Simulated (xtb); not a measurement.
Run report: Si₂N₂H₈, property calculation

The run: property calculation of Si₂N₂H₈. Method and program: GFN2-xTB, ALPB solvent furane (xtb 6.7.1).

The geometry comes from this level: RDKit embedding + UFF.

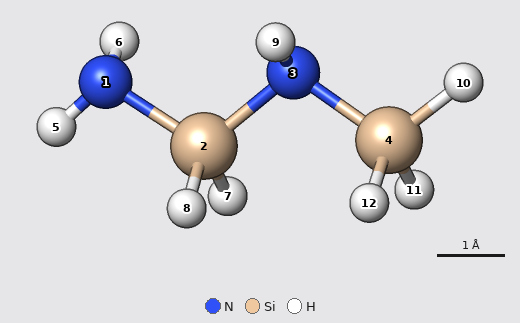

The structure (ball-and-stick view, seen at a tilt; atoms are numbered from 1 in the order of the input).

**Input file**
```python
import subprocess
from rdkit import Chem
from rdkit.Chem import AllChem

mol = Chem.AddHs(Chem.MolFromSmiles("N[SiH2]N[SiH3]"))
AllChem.EmbedMolecule(mol, randomSeed=461)
AllChem.UFFOptimizeMolecule(mol)
Chem.MolToXYZFile(mol, "conf.xyz")
run = subprocess.run(["xtb", "conf.xyz", "--pop", "--alpb", "furane", "--vfukui", "--chrg", "0", "-u", "0"], capture_output=True, text=True)
print(run.stdout)
```

**File conf.xyz**
```
12

N      2.416895    0.264673    0.400265
Si     0.823722   -0.341234   -0.141884
N     -0.463562    0.744322    0.467506
Si    -2.027656    0.112195   -0.132711
H      3.128935   -0.422578    0.066546
H      2.417703    0.216633    1.443560
H      0.616825   -1.699534    0.383928
H      0.793511   -0.374240   -1.612408
H     -0.317763    1.672286    0.011025
H     -3.112780    0.997565    0.314765
H     -2.256687   -1.238653    0.402715
H     -2.019143    0.068565   -1.603306
```

Run as:
```bash
python calc.py
```

**Output**
```
* xtb version 6.7.1
   ID    Z sym.   atoms
    1    7 N      1, 3
    2   14 Si     2, 4
    3    1 H      5-12

           -------------------------------------------------
          |                Calculation Setup                |
           -------------------------------------------------

          program call               : xtb conf.xyz --pop --alpb furane --vfukui --chrg 0 -u 0
          coordinate file            : conf.xyz
          omp threads                :                     1

molecular fragmentation (1/2 indicates fragments):
111111121112
# atoms in fragment 1/2:    10     2
 fragment masses (1/2) :       90.23        2.02
CMA distance (Bohr)    :   3.379
constraining FC (au)   :  0.0500

           -------------------------------------------------
          |                 G F N 2 - x T B                 |
           -------------------------------------------------

      * Hamiltonian:
        H0-scaling (s, p, d)           1.850000    2.230000    2.230000
        zeta-weighting                 0.500000
      * Dispersion:
        s8                             2.700000
        a1                             0.520000
        a2                             5.000000
        s9                             5.000000
      * Repulsion:
        kExp                           1.500000    1.000000
        rExp                           1.000000
      * Coulomb:
        alpha                          2.000000
        third order                    shell-resolved
        anisotropic                    true
        a3                             3.000000
        a5                             4.000000
        cn-shift                       1.200000
        cn-exp                         4.000000
        max-rad                        5.000000

      * Solvation model:               ALPB
        Solvent                        furane
        Parameter file                 internal GFN2-xTB/ALPB
        Dielectric constant                2.9400E+00
        Reference state                gsolv [1 M gas/solution]
        Free energy shift                  1.9866E-03 Eh       1.2466E+00 kcal/mol
        Temperature                        2.9815E+02 K
        Density                            9.3600E-01 kg/L
        Solvent mass                       6.8070E+01 g/mol
        Interaction kernel             P16
        Born radius scaling (c1)           1.2887E+00
        Born radii integrator          GBOBC
        Born offset                        0.0000E+00 a0       0.0000E+00 AA
        H-bond correction              true
        Ion screening                  false
        Surface tension                    1.0000E-05 Eh       1.5569E+01 dyn/cm
        Grid points                               230 per atom

          ...................................................
          :                      SETUP                      :
          :.................................................:
          :  # basis functions                  36          :
          :  # atomic orbitals                  34          :
          :  # shells                           18          :
          :  # electrons                        26          :
          :  max. iterations                   250          :
          :  Hamiltonian                  GFN2-xTB          :
          :  restarted?                      false          :
          :  GBSA solvation                   true          :
          :  PC potential                    false          :
          :  electronic temp.          300.0000000     K    :
          :  accuracy                    1.0000000          :
          :  -> integral cutoff          0.2500000E+02      :
          :  -> integral neglect         0.1000000E-07      :
          :  -> SCF convergence          0.1000000E-05 Eh   :
          :  -> wf. convergence          0.1000000E-03 e    :
          :  Broyden damping             0.4000000          :
          :  net charge                          0          :
          :  unpaired electrons                  0          :
          ...................................................

 iter      E             dE          RMSdq      gap      omega  full diag
   1    -13.4509080 -0.134509E+02  0.665E+00    5.80       0.0  T
   2    -13.5359407 -0.850326E-01  0.351E+00    5.08       1.0  T
   3    -13.5386364 -0.269570E-02  0.271E+00    5.64       1.0  T
   4    -13.5414538 -0.281742E-02  0.161E+00    5.46       1.0  T
   5    -13.5403181  0.113566E-02  0.811E-01    5.48       1.0  T
   6    -13.5418553 -0.153719E-02  0.188E-01    5.37       1.0  T
   7    -13.5418872 -0.318354E-04  0.105E-01    5.36       1.0  T
   8    -13.5418859  0.125884E-05  0.545E-02    5.37       1.0  T
   9    -13.5418947 -0.875304E-05  0.194E-02    5.36       1.5  T
  10    -13.5418953 -0.630878E-06  0.109E-02    5.36       2.6  T
  11    -13.5418957 -0.426036E-06  0.310E-03    5.36       9.3  T
  12    -13.5418958 -0.282318E-07  0.760E-04    5.36      38.0  T
  13    -13.5418958 -0.146121E-08  0.244E-04    5.36     118.2  T

   *** convergence criteria satisfied after 13 iterations ***

         #    Occupation            Energy/Eh            Energy/eV
      -------------------------------------------------------------
         1        2.0000           -0.7445705             -20.2608
       ...           ...                  ...                  ...
         7        2.0000           -0.4504645             -12.2578
         8        2.0000           -0.4355742             -11.8526
         9        2.0000           -0.4301203             -11.7042
        10        2.0000           -0.4229268             -11.5084
        11        2.0000           -0.4176733             -11.3655
        12        2.0000           -0.3914313             -10.6514
        13        2.0000           -0.3823382             -10.4040 (HOMO)
        14                         -0.1853589              -5.0439 (LUMO)
        15                         -0.1696077              -4.6153
        16                         -0.1645558              -4.4778
        17                         -0.1493184              -4.0632
        18                         -0.1353444              -3.6829
       ...                                ...                  ...
        34                          0.8370540              22.7774
      -------------------------------------------------------------
                  HL-Gap            0.1969793 Eh            5.3601 eV
             Fermi-level           -0.2838486 Eh           -7.7239 eV

 SCC (total)                   0 d,  0 h,  0 min,  0.007 sec
 SCC setup                      ...        0 min,  0.000 sec (  4.341%)
 Dispersion                     ...        0 min,  0.000 sec (  0.593%)
 classical contributions        ...        0 min,  0.000 sec (  0.134%)
 integral evaluation            ...        0 min,  0.001 sec ( 11.932%)
 iterations                     ...        0 min,  0.004 sec ( 57.618%)
 molecular gradient             ...        0 min,  0.002 sec ( 22.317%)
 printout                       ...        0 min,  0.000 sec (  2.874%)

         :::::::::::::::::::::::::::::::::::::::::::::::::::::
         ::                     SUMMARY                     ::
         :::::::::::::::::::::::::::::::::::::::::::::::::::::
         :: total energy             -13.428009671153 Eh    ::
         :: w/o Gsasa/hb/shift       -13.424576888654 Eh    ::
         :: gradient norm              0.065531750890 Eh/a0 ::
         :: HOMO-LUMO gap              5.360078293852 eV    ::
         ::.................................................::
         :: SCC energy               -13.541891828687 Eh    ::
         :: -> isotropic ES            0.052841254817 Eh    ::
         :: -> anisotropic ES          0.006370462626 Eh    ::
         :: -> anisotropic XC          0.004300198116 Eh    ::
         :: -> dispersion             -0.007763801312 Eh    ::
         :: -> Gsolv                  -0.004800323327 Eh    ::
         ::    -> Gelec               -0.001367540828 Eh    ::
         ::    -> Gsasa               -0.005410245580 Eh    ::
         ::    -> Ghb                 -0.000009141841 Eh    ::
         ::    -> Gshift               0.001986604922 Eh    ::
         :: repulsion energy           0.113882157534 Eh    ::
         :: add. restraining           0.000000000000 Eh    ::
         :: total charge              -0.000000000000 e     ::
         :::::::::::::::::::::::::::::::::::::::::::::::::::::

Fukui index Calculation

Run single point for reduced species

 iter      E             dE          RMSdq      gap      omega  full diag
   1    -13.6344159 -0.136344E+02  0.339E+00    0.43       0.0  T
   2    -13.6400608 -0.564493E-02  0.391E+00    0.54       1.0  T
   3    -13.6704113 -0.303505E-01  0.258E+00    0.48       1.0  T
   4    -13.6616849  0.872633E-02  0.234E+00    0.56       1.0  T
   5    -13.6766004 -0.149155E-01  0.593E-01    0.56       1.0  T
   6    -13.6766993 -0.988445E-04  0.613E-01    0.57       1.0  T
   7    -13.6766797  0.196314E-04  0.517E-01    0.57       1.0  T
   8    -13.6777262 -0.104655E-02  0.769E-02    0.56       1.0  T
   9    -13.6777287 -0.249966E-05  0.691E-02    0.56       1.0  T
  10    -13.6777305 -0.174289E-05  0.171E-02    0.56       1.7  T
  11    -13.6777313 -0.860328E-06  0.787E-03    0.56       3.7  T
  12    -13.6777313 -0.932751E-08  0.572E-03    0.56       5.1  T
  13    -13.6777314 -0.337030E-07  0.238E-03    0.56      12.1  T
  14    -13.6777314 -0.125603E-07  0.729E-04    0.56      39.6  T
  15    -13.6777314 -0.315417E-09  0.294E-04    0.56      98.2  T
     SCC iter.                  ...        0 min,  0.004 sec
     gradient                   ...        0 min,  0.001 sec

Run single point for oxidized species

 iter      E             dE          RMSdq      gap      omega  full diag
   1    -13.0449914 -0.130450E+02  0.252E+00    5.36       0.0  T
   2    -12.9933218  0.516695E-01  0.365E+00    5.36       1.0  T
   3    -13.0538105 -0.604887E-01  0.237E+00    5.81       1.0  T
   4    -13.0392346  0.145759E-01  0.239E+00    5.44       1.0  T
   5    -13.0931616 -0.539270E-01  0.147E+00    5.71       1.0  T
   6    -13.0992106 -0.604900E-02  0.118E+00    5.76       1.0  T
   7    -13.1034829 -0.427236E-02  0.729E-01    5.77       1.0  T
   8    -13.1046969 -0.121393E-02  0.444E-01    5.78       1.0  T
   9    -13.1042708  0.426051E-03  0.339E-01    5.84       1.0  T
  10    -13.1052642 -0.993371E-03  0.823E-02    5.83       1.0  T
  11    -13.1051794  0.847816E-04  0.102E-01    5.83       1.0  T
  12    -13.1051315  0.478807E-04  0.126E-01    5.83       1.0  T
  13    -13.1052724 -0.140921E-03  0.369E-02    5.83       1.0  T
  14    -13.1052756 -0.317395E-05  0.310E-02    5.83       1.0  T
  15    -13.1052855 -0.989218E-05  0.363E-03    5.83       7.9  T
  16    -13.1052856 -0.455346E-07  0.231E-03    5.83      12.5  T
  17    -13.1052856 -0.491955E-07  0.905E-04    5.83      31.9  T
  18    -13.1052856 -0.566032E-08  0.299E-04    5.83      96.4  T
     SCC iter.                  ...        0 min,  0.005 sec
     gradient                   ...        0 min,  0.001 sec

Fukui functions:
     #        f(+)     f(-)     f(0)
     1N       0.048    0.105    0.076
     2Si      0.117    0.022    0.070
     3N       0.040    0.093    0.067
     4Si      0.152    0.023    0.088
     5H       0.064    0.071    0.067
     6H       0.056    0.069    0.062
     7H       0.075    0.125    0.100
     8H       0.074    0.110    0.092
     9H       0.076    0.067    0.071
    10H       0.102    0.111    0.106
    11H       0.101    0.071    0.086
    12H       0.095    0.135    0.115

           -------------------------------------------------
          |                Property Printout                |
           -------------------------------------------------

    * Orbital Energies and Occupations

         #    Occupation            Energy/Eh            Energy/eV
      -------------------------------------------------------------
         1        2.0000           -0.7445705             -20.2608
         2        2.0000           -0.6966108             -18.9557
         3        2.0000           -0.5709844             -15.5373
         4        2.0000           -0.5410989             -14.7241
         5        2.0000           -0.5019516             -13.6588
         6        2.0000           -0.4707390             -12.8095
         7        2.0000           -0.4504645             -12.2578
         8        2.0000           -0.4355742             -11.8526
         9        2.0000           -0.4301203             -11.7042
        10        2.0000           -0.4229268             -11.5084
        11        2.0000           -0.4176733             -11.3655
        12        2.0000           -0.3914313             -10.6514
        13        2.0000           -0.3823382             -10.4040 (HOMO)
        14                         -0.1853589              -5.0439 (LUMO)
        15                         -0.1696077              -4.6153
        16                         -0.1645558              -4.4778
        17                         -0.1493184              -4.0632
        18                         -0.1353444              -3.6829
        19                         -0.1252722              -3.4088
        20                         -0.0488927              -1.3304
        21                         -0.0383865              -1.0445
        22                         -0.0117964              -0.3210
        23                         -0.0073963              -0.2013
        24                          0.0636264               1.7314
       ...                                ...                  ...
        34                          0.8370540              22.7774
      -------------------------------------------------------------
                  HL-Gap            0.1969793 Eh            5.3601 eV
             Fermi-level           -0.2838486 Eh           -7.7239 eV

     #   Z          covCN         q      C6AA      α(0)
     1   7          2.532    -0.436    31.425     8.325
     2  14          3.796     0.529    96.161    18.762
     3   7          2.491    -0.464    32.276     8.437
     4  14          3.892     0.492    96.919    18.828
     5   1          0.859     0.137     1.492     1.913
     6   1          0.859     0.155     1.369     1.833
     7   1          0.916    -0.108     5.855     3.784
     8   1          0.916    -0.109     5.893     3.797
     9   1          0.860     0.144     1.444     1.882
    10   1          0.916    -0.109     5.897     3.798
    11   1          0.916    -0.110     5.937     3.811
    12   1          0.916    -0.121     6.357     3.944

 Mol. C6AA /au·bohr⁶  :       2152.533045
 Mol. C8AA /au·bohr⁸  :      74026.256566
 Mol. α(0) /au        :         79.114538

Wiberg/Mayer (AO) data.
largest (>0.10) Wiberg bond orders for each atom

 ---------------------------------------------------------------------------
     #   Z sym  total        # sym  WBO       # sym  WBO       # sym  WBO
 ---------------------------------------------------------------------------
     1   7      3.103 --     2      1.057     5      0.974     6      0.961
     2  14      3.828 --     1      1.057     3      0.997     7      0.880
                             8      0.880
     3   7      3.180 --     4      1.035     2      0.997     9      0.956
     4  14      3.710 --     3      1.035    11      0.899    12      0.892
                            10      0.887
     5   1      0.981 --     1      0.974
     6   1      0.976 --     1      0.961
     7   1      0.988 --     2      0.880
     8   1      0.988 --     2      0.880
     9   1      0.979 --     3      0.956
    10   1      0.987 --     4      0.887
    11   1      0.988 --     4      0.899
    12   1      0.985 --     4      0.892
 ---------------------------------------------------------------------------

Topologies differ in total number of bonds
Writing topology from bond orders to xtbtopo.mol

molecular dipole:
                 x           y           z       tot (Debye)
 q only:        0.068      -0.238      -0.091
   full:        0.171      -0.373      -0.124       1.089
molecular quadrupole (traceless):
                xx          xy          yy          xz          yz          zz
 q only:        0.745      -1.943      -0.169       1.328      -0.554      -0.576
  q+dip:       -2.433      -3.483       1.291       2.104      -1.702       1.142
   full:        0.029      -4.010       0.247       2.360      -1.607      -0.276

           -------------------------------------------------
          | TOTAL ENERGY              -13.428009671153 Eh   |
          | GRADIENT NORM               0.065531750890 Eh/α |
          | HOMO-LUMO GAP               5.360078293852 eV   |
           -------------------------------------------------

------------------------------------------------------------------------
------------------------------------------------------------------------
 total:
 *  cpu-time:     0 d,  0 h,  0 min,  0.030 sec
 * ratio c/w:     1.000 speedup
 SCF:
 *  cpu-time:     0 d,  0 h,  0 min,  0.007 sec
 * ratio c/w:     1.000 speedup
```

**Summary**

```csv
quantity,value
outcome,converged
electrons treated,26
total energy,−13.428010 hartree
dispersion energy,−0.007764 hartree
solvation energy,−0.004800 hartree
basis functions,36
HOMO,−10.40 eV
LUMO,−5.04 eV
dipole moment,1.09 D
hardware,"1 thread of Arm Neoverse V1, 24 GiB of memory available, shared host"
peak memory,0.079 GiB
```
